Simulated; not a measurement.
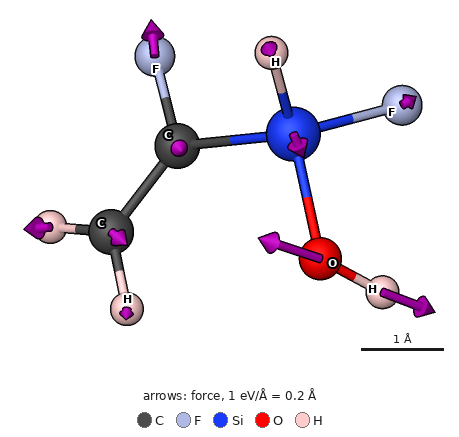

Starting geometry of C₂H₄F₂OSi with the computed forces as purple arrows. Style: ball-and-stick. Shown at a tilt.

The run was meant to prepare an end point of a later path (torsion) calculation, from a guessed geometry; whether the relaxed structure still is that end point isn't judged here.

Theory: RKS PBE/STO-3G.

The input:
```yaml
crystal:
  periodic: [false, false, false]
  atoms:
    - { symbol: C, position_ang: [-0.9701, -1.2336, 0.7528] }
    - { symbol: C, position_ang: [-0.1678, -0.1762, 0.9268] }
    - { symbol: F, position_ang: [-0.0387, 0.2762, 2.1827] }
    - { symbol: Si, position_ang: [0.8926, 0.6778, -0.389] }
    - { symbol: O, position_ang: [0.4576, 0.1146, -1.9311] }
    - { symbol: F, position_ang: [0.4398, 2.2414, -0.3899] }
    - { symbol: H, position_ang: [-1.183, -1.6169, -0.2334] }
    - { symbol: H, position_ang: [-1.5095, -1.5957, 1.5817] }
    - { symbol: H, position_ang: [2.2783, 0.5326, -0.1143] }
    - { symbol: H, position_ang: [-0.1161, 0.7287, -2.3834] }
basis:
  gaussian: { orbitals: STO-3G }
hamiltonian:
  xc: pbe
relax:
  f_tol: 0.015
  max_steps: 40
```

Launched with:
```bash
dft run input.yaml --threads 1 --pin off --max-ram 2048MiB --backend cpu --events-out ev --progress --plain --runs-dir out
```

**What follows when this structure is relaxed?**

It isn't relaxed: the largest force vector, on O5, is 5.02 eV/Å. The final displacements have little in common with the starting forces (cosine between the two patterns −0.03). After 13 accepted moves (16 points after the start) the energy has fallen by 0.591 eV. The largest force component goes from 3.7 to 0.015 eV/Å. The line search rejected the trial steps at points 5, 7, 11 of the run, counted from 0. H10 moves most after the best rigid fit: 0.66 Å. Largest moves by element: H 0.66 Å, F 0.26 Å, C 0.12 Å, O 0.09 Å, Si 0.08 Å. Some distances before and after: O5–H10 0.954 → 1.034 Å, C1–H8 1.053 → 1.101 Å, Si4–H9 1.420 → 1.463 Å, C2–F3 1.341 → 1.383 Å. Among the angles between lasting bonds that change: Si4–O5–H10 111.8° → 103.3°, O5–Si4–H9 113.1° → 105.0°, O5–Si4–F6 104.3° → 110.5°. Among other motions, groups turn about Si4–O5 by about 50°.

Limits of the set-up: STO-3G is a minimal basis, so the numbers are rough.

Time and hardware: the PBE/STO-3G relaxation behind this (10 atoms in its input) took 41 s (wall time) on one thread of Arm Neoverse V2, with a peak memory of 0.15 GiB. The host was shared, and the program was a development build.
